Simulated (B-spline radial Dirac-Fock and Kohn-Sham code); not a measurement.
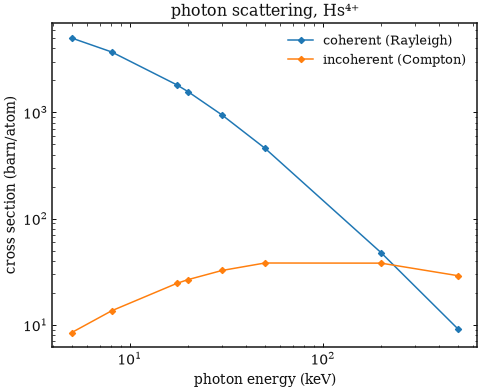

**Figure.** Coherent and incoherent photon scattering cross sections against photon energy, computed at the marked points and joined by straight lines. It refers to hassium in charge state +4 (Hs⁴⁺) in the configuration [Rn] 5f14 6d4. The calculation used Thomson × f² and Klein–Nishina × S on Dirac–Fock densities, without anomalous dispersion (a B-spline radial code).

Coherent scattering falls from 4990 b at 5.00 keV to 9.13 b at 500 keV. Incoherent scattering is largest at 50.0 keV among the points computed (38.1 b), and it overtakes the coherent part between 200 keV and 500 keV.
